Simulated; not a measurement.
# C on Ta(110): the work function

The potential energy of an electron, averaged over planes parallel to the surface, for a clean slab of Ta(110) and one with C on its upper face (PBE). Zero is each slab's Fermi level.

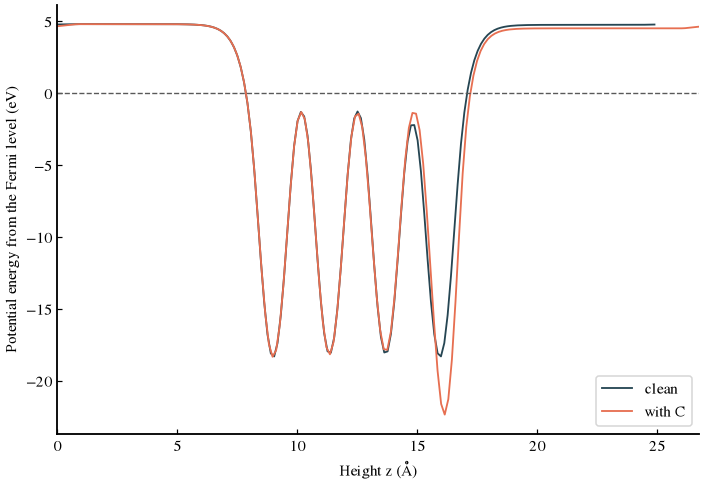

There is one C atom to 15.5 Å² of surface. C lowers the work function of the covered face from 4.76 to 4.52 eV; the bare lower face of the same slab stays at 4.81 eV. A drop means that the layer carries a dipole with its positive end outwards, of 0.02 e Å for each adsorbate. The slopes at the cell's edges are the counter-step of the dipole correction.

Unless a measurement is named, the values are calculated.

Measured cost of the runs behind these results (PBE, cutoff 420 eV), all on 4 threads of Arm Neoverse V1, shared host:

| run | formula | atoms | k-mesh | wall time |
| --- | --- | --- | --- | --- |
| relaxation of atoms | Ta | 4 | 12×12×1 | 21 s |
| relaxation of atoms and DOS | Ta8C | 18 | 6×6×1 | 16 min |
